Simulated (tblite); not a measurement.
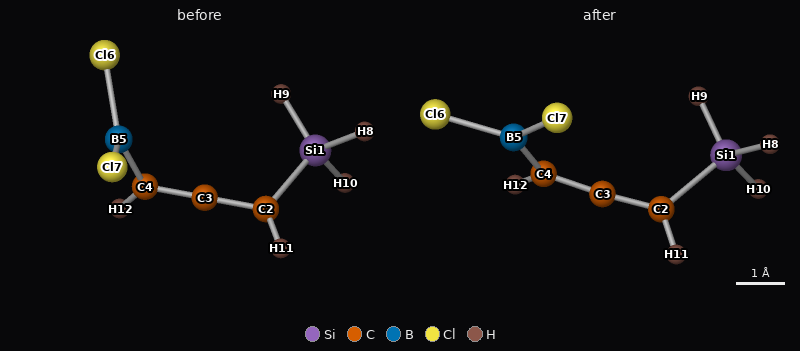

The structure of C$_{3}$H$_{5}$BCl$_{2}$Si before (left) and after (right) a relaxation, at one scale.

Style: ball-and-stick. Shown at a tilt.

Level of theory: GFN2-xTB geometry optimisation, gas phase (tblite). 

**Describe what moved and what it gained.**

The largest move after the best rigid fit is that of Cl6, 1.96 Å. Largest moves by element: Cl 1.96 Å, H 0.52 Å, C 0.27 Å, Si 0.26 Å, B 0.15 Å. Some distances before and after: B5–Cl7 1.857 → 1.731 Å, B5–Cl6 1.835 → 1.728 Å, Si1–C2 1.836 → 1.896 Å, C2–H11 1.040 → 1.080 Å. Among the angles between lasting bonds that change: Si1–C2–H11 127.6° → 116.3°, Si1–C2–C3 114.0° → 123.0°, C3–C4–B5 115.2° → 123.4°. Among other motions, groups turn about C4–B5 by about 75°. The energy falls by 74.7 kJ/mol in 84 geometry steps. The run took 0.66 s on 1 thread of Arm Neoverse V1 (shared host).
